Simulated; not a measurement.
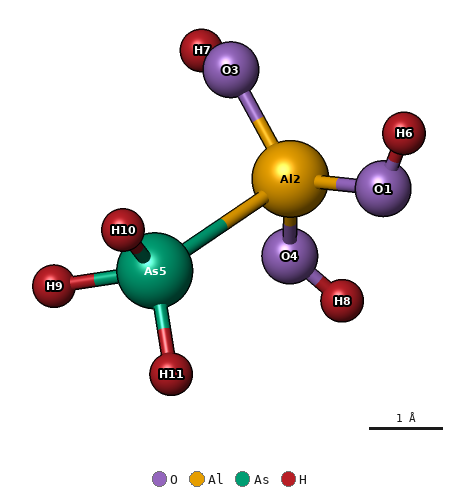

**Figure 1.** The structure (ball-and-stick view, seen at a tilt; atoms are numbered from 1 in the order of the input). Sticks mark near contacts.

## Two runs on AlAsH$_{6}$O$_{3}$

System: AlAsH$_{6}$O$_{3}$.
Method of run 1: RKS PBE0-D4/def2-TZVPP.

The geometry comes from this level: PBE0-D4/def2-TZVP. Text and figures count atoms from 1; the logs count them from 0 in places.

Input file, run 1:
```yaml
crystal:
  periodic: [false, false, false]
  atoms:
    - {symbol: O, position_ang: [-1.982956, -0.183211, 0.564510]}
    - {symbol: Al, position_ang: [-0.331100, -0.599111, 0.704707]}
    - {symbol: O, position_ang: [0.570244, 0.069031, 1.994146]}
    - {symbol: O, position_ang: [0.199059, -2.071686, 0.018120]}
    - {symbol: As, position_ang: [0.583793, 1.012734, -1.206818]}
    - {symbol: H, position_ang: [-2.407113, 0.365199, 1.221989]}
    - {symbol: H, position_ang: [1.320179, -0.396351, 2.360093]}
    - {symbol: H, position_ang: [-0.421753, -2.674846, -0.386454]}
    - {symbol: H, position_ang: [2.052228, 1.024275, -1.551091]}
    - {symbol: H, position_ang: [0.415453, 2.506204, -1.079930]}
    - {symbol: H, position_ang: [0.067268, 0.890763, -2.618672]}
basis:
  gaussian: {orbitals: def2-TZVPP}
hamiltonian: {xc: pbe0, dispersion: d4}
output: {orbitals: {seedname: orbitals}}
```

Command:
```bash
dft run in.yaml --threads 4 --pin off --events-out ev --progress --plain --max-ram 11315MiB
```

Hardware: 4 threads of Arm Neoverse V2, 23 GiB of memory available, shared host.

Output (run 1):
```
Functional definition: PBE0
  parameter a = 0.25
  parameter kappa = 0.804
  parameter beta = 0.06672455060314922
  exchange = (1 - a)*pbe_x(kappa = kappa, mu = beta*pi^2/3) + a*exact_x
  correlation = pbe_c(beta = beta)
1530 factors; their error is unknown
mean field evaluation 1: about -73652.6673 eV, gradient 9.7e1 eV
mean field evaluation 2: about -73613.3991 eV, gradient 1.7e2 eV
mean field evaluation 4: about -73667.5396 eV, gradient 2.7e0 eV
mean field evaluation 8: about -73667.5571 eV, gradient 3.5e-2 eV
mean field evaluation 16: about -73667.8283 eV, gradient 2.1e-4 eV
mean field -73667.82825024 eV, -2707.2427543488 hartree, gradient 2.8e-5 eV, S^2 0.000000; 0 other end points of the search recorded, 0 dependent functions left out
reference -73667.82828796 eV, -2707.2427557352 hartree; 38, 38 occupied and 229, 229 virtual orbitals, 1530 factors
Total energy: -73668.03013665 eV, -2707.2501735377 hartree
```

For run 2 the input was changed thus:
```diff
-  gaussian: {orbitals: def2-TZVPP}
+  gaussian: {orbitals: "def2-QZVPP.json"}
```

How does run 2 compare with run 1?

The total energy of run 2 is 44.4 kcal/mol lower, which measures the change of settings and not a stability. The HOMO goes from −7.98 to −8.05 eV. The LUMO goes from 0.05 to −0.30 eV. The basis functions go from 267 to 510. On the same kind of shared host run 2 took about 2.8 times as long.

Output (run 2):
```
Functional definition: PBE0
  parameter a = 0.25
  parameter kappa = 0.804
  parameter beta = 0.06672455060314922
  exchange = (1 - a)*pbe_x(kappa = kappa, mu = beta*pi^2/3) + a*exact_x
  correlation = pbe_c(beta = beta)
1887 factors; their error is unknown
mean field evaluation 1: about -73653.9405 eV, gradient 1.0e2 eV
mean field evaluation 2: about -73607.9010 eV, gradient 1.8e2 eV
mean field evaluation 4: about -73669.5867 eV, gradient 3.2e0 eV
mean field evaluation 8: about -73669.6066 eV, gradient 2.8e-1 eV
mean field evaluation 16: about -73669.7520 eV, gradient 4.6e-5 eV
mean field -73669.75197832 eV, -2707.3134500517 hartree, gradient 7.3e-5 eV, S^2 0.000000; 0 other end points of the search recorded, 0 dependent functions left out
reference -73669.75202798 eV, -2707.3134518769 hartree; 38, 38 occupied and 472, 472 virtual orbitals, 1887 factors
Total energy: -73669.95387667 eV, -2707.3208696794 hartree
```

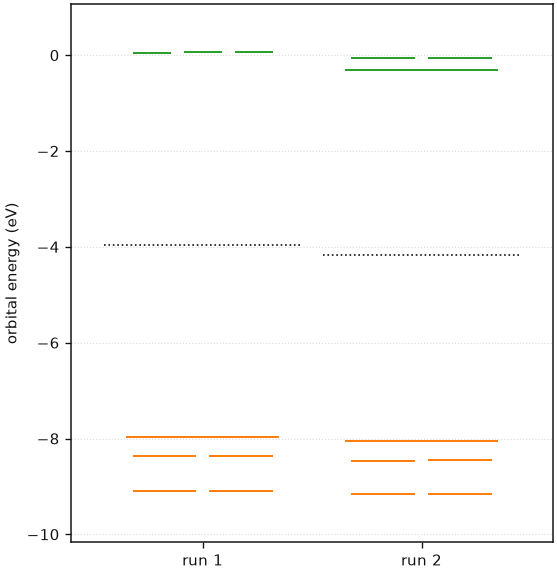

**Figure 2.** The five highest filled and three lowest empty orbital energies of the two runs; the dotted lines part filled from empty levels. The HOMO–LUMO gap is 8.02 eV in run 1 and 7.75 eV in run 2.

The two runs side by side:

```tsv
quantity	run 1	run 2
outcome	converged	converged
total energy (hartree)	−2707.250174	−2707.320870
HOMO (eV)	−7.98	−8.05
LUMO (eV)	0.05	−0.30
basis functions	267	510
wall time (shared host)	4.3 s	12 s
```
